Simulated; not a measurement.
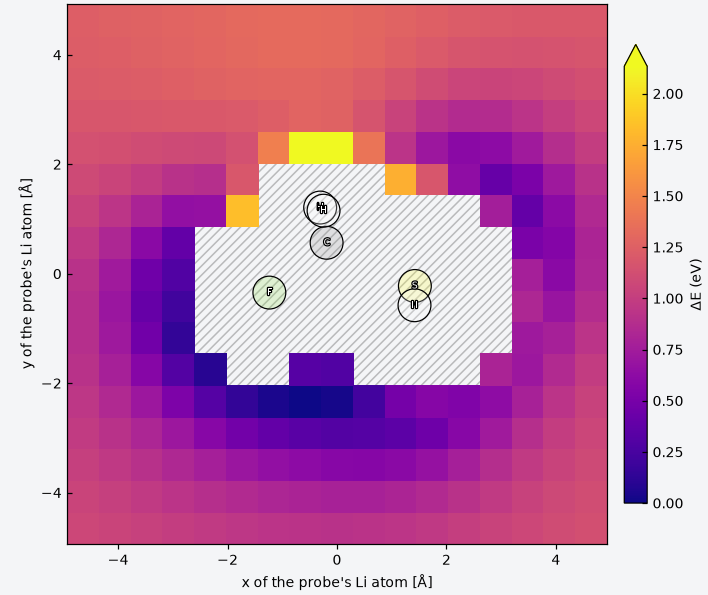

Energy landscape of CH₃FS (SMILES FCS) with the probe Li+. 
- The probe is moved over the molecule's main plane.
- The first coordinate is: x of the probe's Li atom; the second: y of the probe's Li atom.
- Nothing is relaxed (molecule and probe rigid).
- The grid has 17 × 17 points. At 57 points there is no value (left out of the scan, as a rule where atoms come close).
- Energies are in eV, from the lowest grid point.
- Method: RKS r2SCAN-D4/def2-TZVP.

The picture shows one coloured cell a grid point, labelled circles for the molecule's atoms, projected on the plane, one colour for all values above the top of the scale, hatched blanks where no value was computed. 

Q: Where are the lowest and the highest points?

A: The lowest grid point is at x of the probe's Li atom = −0.58 Å, y of the probe's Li atom = −2.32 Å [nearest 1 F at 2.08 Å]. The highest grid point, x of the probe's Li atom = −0.58 Å, y of the probe's Li atom = 2.32 Å [nearest 1 H at 1.44 Å], lies 2.13 eV above the lowest.

Grid values (eV):

```csv
"y of the probe's Li atom ↓, x of the probe's Li atom →",−4.06,−2.90,−1.74,−0.58,0.58,1.74,2.90,4.06
4.64,1.25,1.28,1.31,1.32,1.30,1.25,1.21,1.20
3.48,1.22,1.25,1.28,1.29,1.23,1.10,1.05,1.10
2.32,1.13,1.09,1.14,2.13,1.39,0.71,0.62,0.88
1.16,0.94,0.65,1.83,–,–,–,0.76,0.61
0.00,0.74,0.30,–,–,–,–,–,0.61
−1.16,0.73,0.15,–,–,–,–,–,0.78
−2.32,0.85,0.53,0.14,0.00,0.22,0.58,0.63,0.93
−3.48,0.97,0.84,0.71,0.62,0.58,0.67,0.88,1.04
−4.64,1.04,0.99,0.95,0.92,0.92,0.97,1.04,1.10
```

The table holds every second grid line.

Time for the 232 points that were run: 41 min on 1 thread of Arm Neoverse N1, with other jobs on the host.
